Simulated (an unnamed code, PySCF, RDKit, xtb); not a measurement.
# C4H6F8O3Ru: ranking a sample of isomers, part 2 of 3

A sample of isomers of C4H6F8O3Ru is drawn. Aim: find which of them has the lowest free energy at 298.15 K, then its properties. The sample is small against all isomers, and the most stable one of this formula need not be in it. One structure proposed beforehand is put among the starts (marked given), to see whether the search confirms or beats it.

xtb, the unnamed code and PySCF; isolated molecules.

## 5. Relaxing the best candidates

3 candidates are relaxed at PBE-D3(BJ)/def2-SVP (chosen among the lowest in one piece, with other spins of them). The first, c825:

input.yaml reads:

```yaml
crystal:
  periodic: [false, false, false]
  atoms:
    - {symbol: C, position_ang: [1.826588, 0.165007, 0.691728]}
    - {symbol: C, position_ang: [2.225497, 0.211256, -0.783773]}
    - {symbol: C, position_ang: [0.955831, 0.760433, -1.370847]}
    - {symbol: C, position_ang: [-2.724886, -0.389614, -0.301663]}
    - {symbol: F, position_ang: [2.366511, -0.861001, 1.385588]}
    - {symbol: F, position_ang: [2.102402, 1.300994, 1.358117]}
    - {symbol: F, position_ang: [2.433043, -1.079444, -1.190959]}
    - {symbol: F, position_ang: [3.370399, 0.880158, -1.071776]}
    - {symbol: F, position_ang: [-0.649859, -0.349429, 2.100315]}
    - {symbol: F, position_ang: [-2.451506, -1.590184, 0.384436]}
    - {symbol: F, position_ang: [-2.856219, 0.520074, 0.766286]}
    - {symbol: F, position_ang: [-3.973669, -0.548629, -0.753396]}
    - {symbol: O, position_ang: [0.202606, -2.158550, -0.087988]}
    - {symbol: O, position_ang: [-0.554300, 2.027177, 0.770391]}
    - {symbol: O, position_ang: [-1.858384, -0.067889, -1.120247]}
    - {symbol: Ru, position_ang: [-0.122131, -0.047392, 0.239255]}
    - {symbol: H, position_ang: [-0.667513, -2.594857, -0.115675]}
    - {symbol: H, position_ang: [0.723221, -2.573157, 0.620338]}
    - {symbol: H, position_ang: [-1.468716, 2.205923, 0.486755]}
    - {symbol: H, position_ang: [-0.555896, 2.025490, 1.745672]}
    - {symbol: H, position_ang: [0.690739, 0.315206, -2.329458]}
    - {symbol: H, position_ang: [0.986241, 1.848436, -1.423112]}
basis:
  gaussian: {orbitals: def2-SVP}
magnetization: {spin_polarized: true, initial_magnetization: 2}
hamiltonian: {xc: {name: PBE}, dispersion: d3bj}
relax: {f_tol: 0.006}
```

Started as:

```bash
$ dft run input.yaml --threads 8 --pin off --max-ram 13920MiB --events-out events.jsonl --progress --plain --runs-dir runs
```

Output:

```text
Warning: RAYON_NUM_THREADS=8 ignored (pool sized by the plan → 8); use --threads N
The last accepted step is kept in runs//last_step.txt (removed where the run ends without a failure and the disk answers)
Functional definition: PBE
  name "PBE"
  parameter kappa = 0.804
  parameter beta = 0.06672455060314922
  exchange = pbe_x(kappa = kappa, mu = beta*pi^2/3)
  correlation = pbe_c(beta = beta)
2892 factors; their error is unknown
mean field evaluation 1: about -34630.8180 eV, gradient 7.3e1 eV
mean field evaluation 2: about -34505.9236 eV, gradient 1.7e2 eV
mean field evaluation 4: about -34647.3606 eV, gradient 2.3e1 eV
mean field evaluation 8: about -34649.6373 eV, gradient 1.7e0 eV
mean field evaluation 16: about -34649.4806 eV, gradient 5.9e-2 eV
mean field evaluation 32: about -34647.8023 eV, gradient 8.2e0 eV
mean field -34649.48060587 eV, -1273.3449260042 hartree, gradient 3.7e-5 eV, S^2 2.008768; 6 other end points of the search recorded, 0 dependent functions left out
the calculation of the forces begins
reference -34649.48068013 eV, -1273.3449287333 hartree; 72, 70 occupied and 199, 201 virtual orbitals, 2892 factors
relax step   1: F+E_penalty+E_count = -34650.13283280 eV  Δ(F+E_penalty+E_count) = +0.000e0 eV  max|allowed force component| = 1.964e0 eV/Å  Δτ_max = 0.0000 Å  (135 SCF iters, accepted)
these checks for a lower state are left out or cut short: starts, cluster_reference, orbital_swaps, neighbouring_geometries, increment
2892 factors; their error is unknown
mean field -34649.91183083 eV, -1273.3607732292 hartree, gradient 1.4e-5 eV, S^2 2.008272; 0 other end points of the search recorded, 0 dependent functions left out
the calculation of the forces begins
reference -34649.91190464 eV, -1273.3607759416 hartree; 72, 70 occupied and 199, 201 virtual orbitals, 2892 factors
relax step   2: F+E_penalty+E_count = -34650.55984454 eV  Δ(F+E_penalty+E_count) = -4.270e-1 eV  max|allowed force component| = 6.634e-1 eV/Å  Δτ_max = 0.1948 Å  (50 SCF iters, accepted)
these checks for a lower state are left out or cut short: starts, cluster_reference, orbital_swaps, neighbouring_geometries, increment
2892 factors; their error is unknown
mean field evaluation 64: about -34650.0016 eV, gradient 4.3e-1 eV
mean field -34650.00457649 eV, -1273.3641815693 hartree, gradient 2.0e-5 eV, S^2 2.007989; 0 other end points of the search recorded, 0 dependent functions left out
the calculation of the forces begins
reference -34650.00464975 eV, -1273.3641842615 hartree; 72, 70 occupied and 199, 201 virtual orbitals, 2892 factors
relax step   3: F+E_penalty+E_count = -34650.64925080 eV  Δ(F+E_penalty+E_count) = -8.941e-2 eV  max|allowed force component| = 4.861e-1 eV/Å  Δτ_max = 0.1929 Å  (48 SCF iters, accepted)
[... from here on, the SCF cycles and remarks between the steps are left out ...]
relax step   4: F+E_penalty+E_count = -34650.67141330 eV  Δ(F+E_penalty+E_count) = -2.216e-2 eV  max|allowed force component| = 2.603e-1 eV/Å  Δτ_max = 0.0940 Å  (41 SCF iters, accepted)
relax step   5: F+E_penalty+E_count = -34650.67401134 eV  Δ(F+E_penalty+E_count) = -2.598e-3 eV  max|allowed force component| = 4.350e-1 eV/Å  Δτ_max = 0.2000 Å  (48 SCF iters, accepted)
relax step   6: F+E_penalty+E_count = -34650.23629589 eV  Δ(F+E_penalty+E_count) = +4.377e-1 eV  max|allowed force component| = 1.626e0 eV/Å  Δτ_max = 0.2000 Å  (46 SCF iters, rejected (line search))
relax step   7: F+E_penalty+E_count = -34650.68712558 eV  Δ(F+E_penalty+E_count) = -1.311e-2 eV  max|allowed force component| = 1.594e-1 eV/Å  Δτ_max = 0.1000 Å  (41 SCF iters, accepted)
relax step   8: F+E_penalty+E_count = -34650.69023752 eV  Δ(F+E_penalty+E_count) = -3.112e-3 eV  max|allowed force component| = 4.160e-2 eV/Å  Δτ_max = 0.0318 Å  (41 SCF iters, accepted)
relax step   9: F+E_penalty+E_count = -34650.69137412 eV  Δ(F+E_penalty+E_count) = -1.137e-3 eV  max|allowed force component| = 5.200e-2 eV/Å  Δτ_max = 0.0340 Å  (41 SCF iters, accepted)
relax step  10: F+E_penalty+E_count = -34650.69303156 eV  Δ(F+E_penalty+E_count) = -1.657e-3 eV  max|allowed force component| = 9.380e-2 eV/Å  Δτ_max = 0.0647 Å  (40 SCF iters, accepted)
relax step  11: F+E_penalty+E_count = -34650.69422185 eV  Δ(F+E_penalty+E_count) = -1.190e-3 eV  max|allowed force component| = 8.392e-2 eV/Å  Δτ_max = 0.0372 Å  (39 SCF iters, accepted)
relax step  12: F+E_penalty+E_count = -34650.69654939 eV  Δ(F+E_penalty+E_count) = -2.328e-3 eV  max|allowed force component| = 2.180e-1 eV/Å  Δτ_max = 0.1231 Å  (39 SCF iters, accepted)
relax step  13: F+E_penalty+E_count = -34650.70038117 eV  Δ(F+E_penalty+E_count) = -3.832e-3 eV  max|allowed force component| = 3.146e-1 eV/Å  Δτ_max = 0.0888 Å  (41 SCF iters, accepted)
relax step  14: F+E_penalty+E_count = -34650.71286561 eV  Δ(F+E_penalty+E_count) = -1.248e-2 eV  max|allowed force component| = 7.051e-1 eV/Å  Δτ_max = 0.1927 Å  (41 SCF iters, accepted)
relax step  15: F+E_penalty+E_count = -34650.72686659 eV  Δ(F+E_penalty+E_count) = -1.400e-2 eV  max|allowed force component| = 9.916e-1 eV/Å  Δτ_max = 0.1914 Å  (49 SCF iters, accepted)
relax step  16: F+E_penalty+E_count = -34650.74282141 eV  Δ(F+E_penalty+E_count) = -1.595e-2 eV  max|allowed force component| = 1.159e0 eV/Å  Δτ_max = 0.1839 Å  (47 SCF iters, accepted)
relax step  17: F+E_penalty+E_count = -34650.80031064 eV  Δ(F+E_penalty+E_count) = -5.749e-2 eV  max|allowed force component| = 2.481e-1 eV/Å  Δτ_max = 0.2000 Å  (47 SCF iters, accepted)
relax step  18: F+E_penalty+E_count = -34650.80574784 eV  Δ(F+E_penalty+E_count) = -5.437e-3 eV  max|allowed force component| = 2.453e-1 eV/Å  Δτ_max = 0.1478 Å  (40 SCF iters, accepted)
relax step  19: F+E_penalty+E_count = -34650.81481552 eV  Δ(F+E_penalty+E_count) = -9.068e-3 eV  max|allowed force component| = 1.451e-1 eV/Å  Δτ_max = 0.0812 Å  (41 SCF iters, accepted)
relax step  20: F+E_penalty+E_count = -34650.82306728 eV  Δ(F+E_penalty+E_count) = -8.252e-3 eV  max|allowed force component| = 1.061e-1 eV/Å  Δτ_max = 0.1142 Å  (41 SCF iters, accepted)
relax step  21: F+E_penalty+E_count = -34650.81040558 eV  Δ(F+E_penalty+E_count) = +1.266e-2 eV  max|allowed force component| = 9.012e-1 eV/Å  Δτ_max = 0.1951 Å  (41 SCF iters, rejected (line search))
relax step  22: F+E_penalty+E_count = -34650.82502855 eV  Δ(F+E_penalty+E_count) = -1.961e-3 eV  max|allowed force component| = 2.131e-1 eV/Å  Δτ_max = 0.0975 Å  (41 SCF iters, accepted)
relax step  23: F+E_penalty+E_count = -34650.83342162 eV  Δ(F+E_penalty+E_count) = -8.393e-3 eV  max|allowed force component| = 2.423e-1 eV/Å  Δτ_max = 0.0665 Å  (41 SCF iters, accepted)
relax step  24: F+E_penalty+E_count = -34650.83809035 eV  Δ(F+E_penalty+E_count) = -4.669e-3 eV  max|allowed force component| = 1.835e-1 eV/Å  Δτ_max = 0.1500 Å  (42 SCF iters, accepted)
relax step  25: F+E_penalty+E_count = -34650.84110548 eV  Δ(F+E_penalty+E_count) = -3.015e-3 eV  max|allowed force component| = 1.331e-1 eV/Å  Δτ_max = 0.0411 Å  (41 SCF iters, accepted)
relax step  26: F+E_penalty+E_count = -34650.84170666 eV  Δ(F+E_penalty+E_count) = -6.012e-4 eV  max|allowed force component| = 7.935e-2 eV/Å  Δτ_max = 0.0542 Å  (43 SCF iters, accepted)
relax step  27: F+E_penalty+E_count = -34650.84307689 eV  Δ(F+E_penalty+E_count) = -1.370e-3 eV  max|allowed force component| = 3.926e-2 eV/Å  Δτ_max = 0.0168 Å  (45 SCF iters, accepted)
relax step  28: F+E_penalty+E_count = -34650.84277302 eV  Δ(F+E_penalty+E_count) = +3.039e-4 eV  max|allowed force component| = 8.719e-2 eV/Å  Δτ_max = 0.0212 Å  (42 SCF iters, rejected (line search))
relax step  29: F+E_penalty+E_count = -34650.84351422 eV  Δ(F+E_penalty+E_count) = -4.373e-4 eV  max|allowed force component| = 1.825e-2 eV/Å  Δτ_max = 0.0103 Å  (45 SCF iters, accepted)
relax step  30: F+E_penalty+E_count = -34650.84374989 eV  Δ(F+E_penalty+E_count) = -2.357e-4 eV  max|allowed force component| = 1.234e-2 eV/Å  Δτ_max = 0.0149 Å  (44 SCF iters, accepted)
relax step  31: F+E_penalty+E_count = -34650.84392994 eV  Δ(F+E_penalty+E_count) = -1.801e-4 eV  max|allowed force component| = 1.019e-2 eV/Å  Δτ_max = 0.0177 Å  (45 SCF iters, accepted)
relax step  32: F+E_penalty+E_count = -34650.84415624 eV  Δ(F+E_penalty+E_count) = -2.263e-4 eV  max|allowed force component| = 1.091e-2 eV/Å  Δτ_max = 0.0347 Å  (43 SCF iters, accepted)
relax step  33: F+E_penalty+E_count = -34650.84425442 eV  Δ(F+E_penalty+E_count) = -9.818e-5 eV  max|allowed force component| = 3.005e-2 eV/Å  Δτ_max = 0.0397 Å  (41 SCF iters, accepted)
relax step  34: F+E_penalty+E_count = -34650.84441349 eV  Δ(F+E_penalty+E_count) = -1.591e-4 eV  max|allowed force component| = 2.839e-2 eV/Å  Δτ_max = 0.0201 Å  (43 SCF iters, accepted)
relax step  35: F+E_penalty+E_count = -34650.84457224 eV  Δ(F+E_penalty+E_count) = -1.587e-4 eV  max|allowed force component| = 1.681e-2 eV/Å  Δτ_max = 0.0107 Å  (46 SCF iters, accepted)
relax step  36: F+E_penalty+E_count = -34650.84478448 eV  Δ(F+E_penalty+E_count) = -2.122e-4 eV  max|allowed force component| = 1.926e-2 eV/Å  Δτ_max = 0.0287 Å  (44 SCF iters, accepted)
relax step  37: F+E_penalty+E_count = -34650.84236988 eV  Δ(F+E_penalty+E_count) = +2.415e-3 eV  max|allowed force component| = 3.370e-1 eV/Å  Δτ_max = 0.1533 Å  (42 SCF iters, rejected (line search))
relax step  38: F+E_penalty+E_count = -34650.84502424 eV  Δ(F+E_penalty+E_count) = -2.398e-4 eV  max|allowed force component| = 2.001e-2 eV/Å  Δτ_max = 0.0248 Å  (42 SCF iters, accepted)
relax step  39: F+E_penalty+E_count = -34650.84570373 eV  Δ(F+E_penalty+E_count) = -6.795e-4 eV  max|allowed force component| = 8.077e-2 eV/Å  Δτ_max = 0.0880 Å  (41 SCF iters, accepted)
relax step  40: F+E_penalty+E_count = -34650.84619969 eV  Δ(F+E_penalty+E_count) = -4.960e-4 eV  max|allowed force component| = 1.230e-1 eV/Å  Δτ_max = 0.0438 Å  (42 SCF iters, accepted)
relax step  41: F+E_penalty+E_count = -34650.84728499 eV  Δ(F+E_penalty+E_count) = -1.085e-3 eV  max|allowed force component| = 1.472e-1 eV/Å  Δτ_max = 0.0459 Å  (41 SCF iters, accepted)
relax step  42: F+E_penalty+E_count = -34650.84883074 eV  Δ(F+E_penalty+E_count) = -1.546e-3 eV  max|allowed force component| = 2.704e-1 eV/Å  Δτ_max = 0.1131 Å  (41 SCF iters, accepted)
relax step  43: F+E_penalty+E_count = -34650.85204665 eV  Δ(F+E_penalty+E_count) = -3.216e-3 eV  max|allowed force component| = 1.974e-1 eV/Å  Δτ_max = 0.0359 Å  (42 SCF iters, accepted)
relax step  44: F+E_penalty+E_count = -34650.86397341 eV  Δ(F+E_penalty+E_count) = -1.193e-2 eV  max|allowed force component| = 1.454e-1 eV/Å  Δτ_max = 0.2000 Å  (47 SCF iters, accepted)
relax step  45: F+E_penalty+E_count = -34650.87058747 eV  Δ(F+E_penalty+E_count) = -6.614e-3 eV  max|allowed force component| = 2.224e-1 eV/Å  Δτ_max = 0.1181 Å  (40 SCF iters, accepted)
relax step  46: F+E_penalty+E_count = -34650.87373966 eV  Δ(F+E_penalty+E_count) = -3.152e-3 eV  max|allowed force component| = 4.162e-1 eV/Å  Δτ_max = 0.1243 Å  (40 SCF iters, accepted)
relax step  47: F+E_penalty+E_count = -34650.88334616 eV  Δ(F+E_penalty+E_count) = -9.607e-3 eV  max|allowed force component| = 2.381e-1 eV/Å  Δτ_max = 0.0501 Å  (41 SCF iters, accepted)
relax step  48: F+E_penalty+E_count = -34650.89008516 eV  Δ(F+E_penalty+E_count) = -6.739e-3 eV  max|allowed force component| = 2.504e-1 eV/Å  Δτ_max = 0.2000 Å  (43 SCF iters, accepted)
relax step  49: F+E_penalty+E_count = -34650.90005142 eV  Δ(F+E_penalty+E_count) = -9.966e-3 eV  max|allowed force component| = 1.683e-1 eV/Å  Δτ_max = 0.0986 Å  (40 SCF iters, accepted)
relax step  50: F+E_penalty+E_count = -34650.90536517 eV  Δ(F+E_penalty+E_count) = -5.314e-3 eV  max|allowed force component| = 2.033e-1 eV/Å  Δτ_max = 0.1080 Å  (42 SCF iters, accepted)
relax step  51: F+E_penalty+E_count = -34650.90898644 eV  Δ(F+E_penalty+E_count) = -3.621e-3 eV  max|allowed force component| = 1.788e-1 eV/Å  Δτ_max = 0.0824 Å  (41 SCF iters, accepted)
relax step  52: F+E_penalty+E_count = -34650.91165173 eV  Δ(F+E_penalty+E_count) = -2.665e-3 eV  max|allowed force component| = 1.014e-1 eV/Å  Δτ_max = 0.0839 Å  (40 SCF iters, accepted)
relax step  53: F+E_penalty+E_count = -34650.91268166 eV  Δ(F+E_penalty+E_count) = -1.030e-3 eV  max|allowed force component| = 8.476e-2 eV/Å  Δτ_max = 0.0628 Å  (41 SCF iters, accepted)
relax step  54: F+E_penalty+E_count = -34650.91310667 eV  Δ(F+E_penalty+E_count) = -4.250e-4 eV  max|allowed force component| = 5.798e-2 eV/Å  Δτ_max = 0.0415 Å  (42 SCF iters, accepted)
relax step  55: F+E_penalty+E_count = -34650.91330808 eV  Δ(F+E_penalty+E_count) = -2.014e-4 eV  max|allowed force component| = 3.016e-2 eV/Å  Δτ_max = 0.0055 Å  (37 SCF iters, accepted)
relax step  56: F+E_penalty+E_count = -34650.91337926 eV  Δ(F+E_penalty+E_count) = -7.118e-5 eV  max|allowed force component| = 9.566e-3 eV/Å  Δτ_max = 0.0033 Å  (36 SCF iters, accepted)
relax step  57: F+E_penalty+E_count = -34650.91340871 eV  Δ(F+E_penalty+E_count) = -2.945e-5 eV  max|allowed force component| = 8.295e-3 eV/Å  Δτ_max = 0.0049 Å  (36 SCF iters, accepted)
relax step  58: F+E_penalty+E_count = -34650.91341866 eV  Δ(F+E_penalty+E_count) = -9.950e-6 eV  max|allowed force component| = 7.272e-3 eV/Å  Δτ_max = 0.0030 Å  (35 SCF iters, accepted)
these checks for a lower state are left out or cut short: starts, cluster_reference, orbital_swaps, neighbouring_geometries, increment
2892 factors; their error is unknown
mean field -34650.26994072 eV, -1273.3739335248 hartree, gradient 1.6e-5 eV, S^2 2.007884; 0 other end points of the search recorded, 0 dependent functions left out
the calculation of the forces begins
reference -34650.27001284 eV, -1273.3739361752 hartree; 72, 70 occupied and 199, 201 virtual orbitals, 2892 factors
relax step  59: F+E_penalty+E_count = -34650.91342546 eV  Δ(F+E_penalty+E_count) = -6.802e-6 eV  max|allowed force component| = 3.811e-3 eV/Å  Δτ_max = 0.0021 Å  (34 SCF iters, accepted)
2892 factors; their error is unknown
mean field evaluation 512: about -34650.2699 eV, gradient 7.0e-2 eV
mean field evaluation 544: about -34650.0287 eV, gradient 6.2e0 eV
mean field -34650.26994072 eV, -1273.3739335248 hartree, gradient 1.6e-5 eV, S^2 2.007884; 6 other end points of the search recorded, 0 dependent functions left out
the calculation of the forces begins
reference -34650.27001284 eV, -1273.3739361752 hartree; 72, 70 occupied and 199, 201 virtual orbitals, 2892 factors
Total energy: -34650.91349758 eV, -1273.3975838035 hartree
Atom 0 at     1.844252     0.314714     0.653775 Å, force     0.000066    -0.000898     0.000256 eV/Å
Atom 1 at     2.099919     0.267171    -0.863687 Å, force     0.000887    -0.001232    -0.000152 eV/Å
Atom 2 at     0.673930     0.332888    -1.347285 Å, force    -0.000507     0.000545    -0.000367 eV/Å
Atom 3 at    -2.973768    -0.008995    -0.393971 Å, force    -0.000224    -0.003811    -0.003712 eV/Å
Atom 4 at     2.692957    -0.456145     1.389875 Å, force    -0.000115     0.000031    -0.000079 eV/Å
Atom 5 at     1.939045     1.605253     1.139678 Å, force    -0.000176     0.000320     0.000239 eV/Å
Atom 6 at     2.641009    -1.001807    -1.145541 Å, force    -0.000615     0.000426     0.000429 eV/Å
Atom 7 at     2.981105     1.173417    -1.358392 Å, force    -0.000049     0.000583    -0.000030 eV/Å
Atom 8 at    -0.170662    -1.140616     2.251449 Å, force     0.000222     0.000276    -0.000400 eV/Å
Atom 9 at    -4.178789    -0.565055    -0.601859 Å, force     0.000986     0.001227     0.000471 eV/Å
Atom 10 at    -3.182527     0.802027     0.823097 Å, force    -0.000538     0.001784     0.002826 eV/Å
Atom 11 at    -2.789768     0.950368    -1.352431 Å, force     0.000199     0.000012     0.000385 eV/Å
Atom 12 at     0.547441    -2.277463    -0.041883 Å, force     0.001407     0.000561     0.000160 eV/Å
Atom 13 at    -0.779056     1.533774     0.996850 Å, force     0.001468     0.001288     0.002050 eV/Å
Atom 14 at    -2.009255    -0.841403    -0.262006 Å, force    -0.000863     0.000534     0.000305 eV/Å
Atom 15 at    -0.102760    -0.327586     0.486933 Å, force    -0.001074     0.001314     0.000558 eV/Å
Atom 16 at     0.555199    -2.716127     0.839041 Å, force     0.000015    -0.000303    -0.000399 eV/Å
Atom 17 at     1.488456    -2.210939    -0.337420 Å, force    -0.000402    -0.000408     0.000093 eV/Å
Atom 18 at    -1.769007     1.494405     1.171999 Å, force    -0.002291    -0.001424    -0.001175 eV/Å
Atom 19 at    -0.265938     2.016176     1.674591 Å, force     0.001430    -0.000440    -0.001218 eV/Å
Atom 20 at     0.435921    -0.314766    -2.212684 Å, force     0.000058    -0.000234    -0.000169 eV/Å
Atom 21 at     0.322296     1.370719    -1.510141 Å, force     0.000117    -0.000154    -0.000069 eV/Å
Dipole moment:     0.414165     0.102852     0.161219 e Å
```

It took 14 min on 8 threads of Arm Neoverse N1, shared host; peak memory 0.85 GiB.

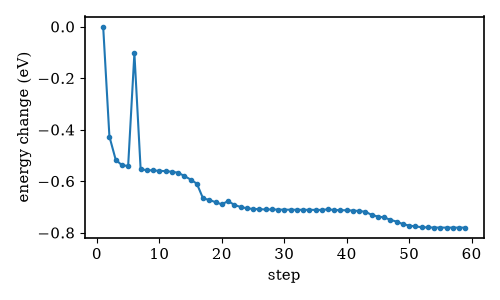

Energy along the run, all evaluated steps.

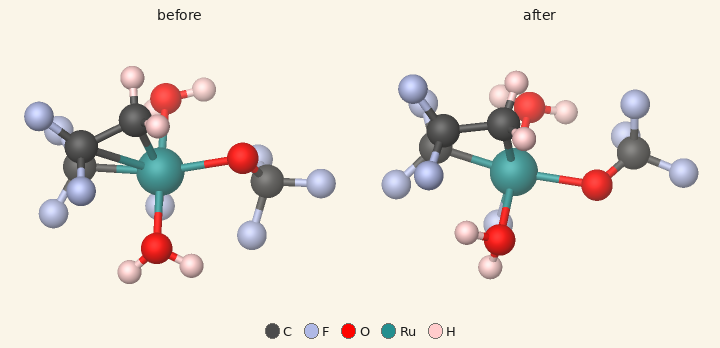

Before and after, at one scale.

After the run. Some bond lengths: C1–C2 1.540 Å, C2–C3 1.507 Å, C1–F5 1.362 Å, C1–F6 1.382 Å, C2–F7 1.408 Å, C2–F8 1.357 Å, C4–F10 1.343 Å, C4–F11 1.477 Å, C4–F12 1.369 Å, C4–O15 1.281 Å, C1–Ru16 2.057 Å, C3–Ru16 2.099 Å, F9–Ru16 1.944 Å, O13–Ru16 2.122 Å, O14–Ru16 2.045 Å, O15–Ru16 2.112 Å. Some angles: C1–C2–C3 99.1°, C1–C2–F7 106.8°, C1–C2–F8 116.5°, C3–C2–F7 109.8°, C3–C2–F8 117.9°, F7–C2–F8 106.2°, C2–C1–F5 114.3°, C2–C1–F6 111.3°, C2–C1–Ru16 93.9°, F5–C1–F6 107.2°.

## 6. Ranking at PBE-D3(BJ)/def2-SVP

```tsv
label	spin	r2SCAN-D4/def2-SVP (kcal/mol)	PBE-D3(BJ)/def2-SVP, relaxed (kcal/mol)	time	note
c825	triplet	0.0	0.0	14 min	rearranged to [OH2][Ru]1([OH2])([F])([O][C]([F])([F])[F])[CH2][C]([F])([F])[C]1([F])[F] ‡
c206c	singlet	32.0	27.8	62 s	
c206a	singlet	34.3	32.8	51 s
```

‡ marks the bonded skeleton alone, with all bonds drawn single: no Lewis structure was assigned that passes a check against the bond lengths.

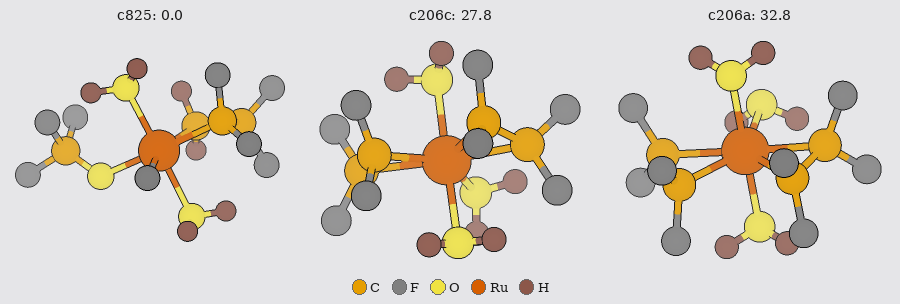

The relaxed structures, with energies at PBE-D3(BJ)/def2-SVP in kcal/mol.

## 7. Vibrations and thermal terms

The lowest few in one piece go on as finalists. In this search the thermal terms come from GFN2-xTB at its own nearest minimum. The first, c825:

start.xyz reads:

```xyz
22
c825
C      1.844252     0.314714     0.653775
C      2.099919     0.267171    -0.863687
C      0.673930     0.332888    -1.347285
C     -2.973768    -0.008995    -0.393971
F      2.692957    -0.456145     1.389875
F      1.939045     1.605253     1.139678
F      2.641009    -1.001807    -1.145541
F      2.981105     1.173417    -1.358392
F     -0.170662    -1.140616     2.251449
F     -4.178789    -0.565055    -0.601859
F     -3.182527     0.802027     0.823097
F     -2.789768     0.950368    -1.352431
O      0.547441    -2.277463    -0.041883
O     -0.779056     1.533774     0.996850
O     -2.009255    -0.841403    -0.262006
Ru    -0.102760    -0.327586     0.486933
H      0.555199    -2.716127     0.839041
H      1.488456    -2.210939    -0.337420
H     -1.769007     1.494405     1.171999
H     -0.265938     2.016176     1.674591
H      0.435921    -0.314766    -2.212684
H      0.322296     1.370719    -1.510141
```

Started as:

```bash
$ xtb start.xyz --gfn 2 --ohess tight --uhf 2
```

Output, shortened:

```text
[...]
         ::                     SUMMARY                     ::
         :::::::::::::::::::::::::::::::::::::::::::::::::::::
         :: total energy             -64.919644578747 Eh    ::
         :: gradient norm              0.000668420877 Eh/a0 ::
         :: HOMO-LUMO gap              1.879610669907 eV    ::
         ::.................................................::
         :: SCC energy               -65.143670992808 Eh    ::
         :: -> isotropic ES            0.192803192143 Eh    ::
         :: -> anisotropic ES         -0.009232735306 Eh    ::
         :: -> anisotropic XC         -0.041279399927 Eh    ::
         :: -> dispersion             -0.020636371210 Eh    ::
         :: repulsion energy           0.224026414061 Eh    ::
         :: add. restraining           0.000000000000 Eh    ::
         :: total charge               0.000000000561 e     ::
         :::::::::::::::::::::::::::::::::::::::::::::::::::::
[...]
          | TOTAL ENERGY              -64.919644578835 Eh   |
          | TOTAL ENTHALPY            -64.786738973648 Eh   |
          | TOTAL FREE ENERGY         -64.856462269702 Eh   |
          | GRADIENT NORM               0.000668152695 Eh/α |
[...]
```

[end of part 2 of 3]
